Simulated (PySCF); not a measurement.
C5H13OPSi (SMILES C[SiH2]P1CCOCC1)

```xyz
21

C     3.4203    0.9705    0.7279
Si    2.3194   -0.5211    0.4122
P     0.2221   -0.0907    1.1316
C    -0.6751   -1.5462    0.3666
C    -2.1311   -1.1684    0.1186
O    -2.2743   -0.1186   -0.8005
C    -1.8002    1.1187   -0.3441
C    -0.2845    1.1501   -0.1792
H     4.4544    0.7688    0.4090
H     3.0566    1.8488    0.1728
H     3.4311    1.2210    1.7996
H     2.2961   -0.8524   -1.0523
H     2.8312   -1.7199    1.1498
H    -0.2176   -1.8555   -0.5882
H    -0.6210   -2.3981    1.0629
H    -2.6188   -0.9064    1.0811
H    -2.6755   -2.0255   -0.3076
H    -2.2856    1.3870    0.6180
H    -2.1132    1.8633   -1.0927
H     0.1859    0.9338   -1.1535
H     0.0361    2.1542    0.1416
```

Geometry: PBE0-D3(BJ)/def2-SVP.

Level of theory: CAM-B3LYP/def2-SVPD, SCF density, gas phase in PySCF 2.14.0.

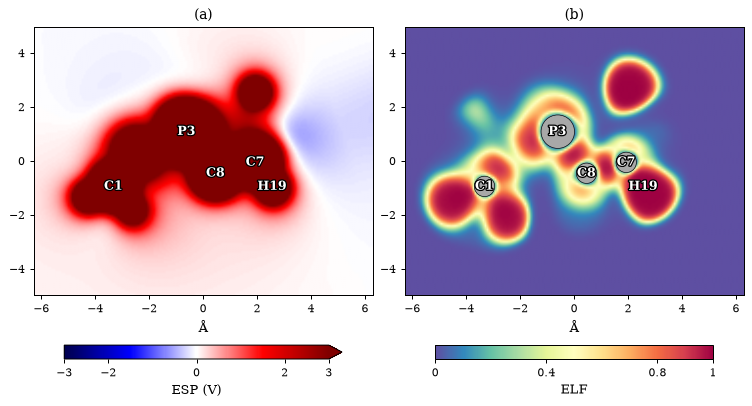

Figure 1. (a) molecular electrostatic potential; (b) electron localisation function on the plane of atoms C8, C7 and H19. Grey discs cover the atomic cores in the ELF map.

Q: What does the map show?

A: The section cuts through C, P and H sites.
C–C (1.52 Å): the ELF peaks at about 0.95 between the atoms: localised, covalent bonding.
C–P (1.87 Å): the ELF peaks at about 0.95 between the atoms: a shared electron pair.
C–H (1.10 Å): the ELF climbs to about 1 towards the hydrogen, as it does in any bond to H: a covalent bond by its length.
In this plane, outside the dense part of the molecule, the potential is most negative (−0.5 V) near O6, which lies off the plane.

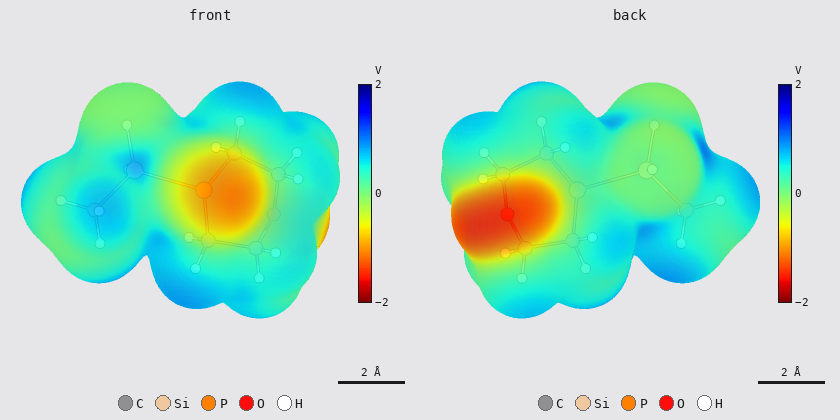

Figure 2. The electrostatic potential painted on the density surface at 0.002 e/bohr³, seen from the front and from behind; the colour scale runs from red (negative) to blue (positive).

Q: Which sites attract a positive test charge, and which a negative one?

A: A positive charge is drawn to the negative regions and a negative charge to the positive ones. The most negative region (about −1.5 V) lies over O6, the most positive (about +0.9 V) over Si2, H10 and H21. O6 is a likely acceptor of a hydrogen bond.

Q: What dipole moment does the calculation give?

A: Its dipole moment is 1.00 D.

Time and hardware: the TDDFT CAM-B3LYP/def2-SVPD run behind this (21 atoms in its input) took 4 min of wall time on one thread of Arm Neoverse V2, with a peak memory of 1.4 GiB. The host was shared with other jobs.
